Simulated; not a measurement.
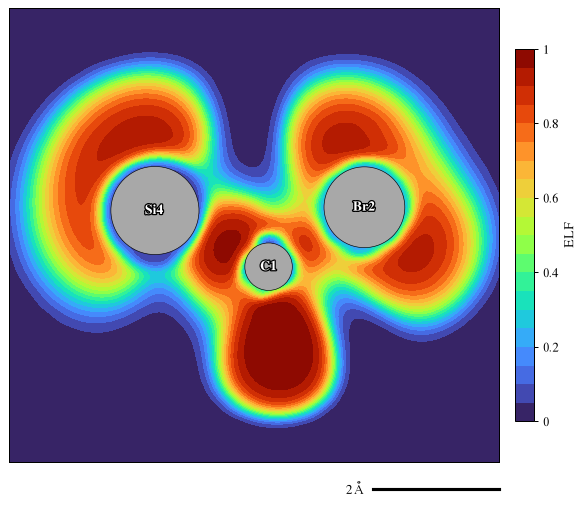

Figure. CHBrFSi (SMILES F/[Si+]=C\Br) (charge +1). Electron localisation function on the plane of atoms Br2, C1 and Si4. Grey discs cover the atomic cores.

Geometry: B3LYP-D3(BJ)/def2-SVP.

Theory: isolated molecule in a Gaussian basis; Kohn-Sham density functional theory, functional PBE0.

```yaml
atoms:
  - { symbol: C, position_ang: [-2.0127, 1.0109, -2.0654] }
  - { symbol: Br, position_ang: [-3.0233, -0.3207, -1.4240] }
  - { symbol: F, position_ang: [-2.6313, 2.0332, -4.5372] }
  - { symbol: Si, position_ang: [-2.8143, 2.5812, -3.0359] }
  - { symbol: H, position_ang: [-1.0048, 1.0373, -1.6090] }
```

Q: Interpret the plot.

A:
- The section cuts through C, Br and Si sites.
- C–Br (1.79 Å): the ELF peaks at about 0.85 between the atoms (a covalent bond).
- C–Si (2.01 Å): the ELF peaks at about 0.95 between the atoms; a covalent bond.
- The ELF also peaks beside Br2 and Si4, away from the bonds: lone-pair regions.

Run time: the run behind this (5 atoms in its input) took 25 s on one thread of Intel Xeon at 2.5 GHz (Skylake/Cascade Lake). The host was shared with other jobs. The program was a development build.
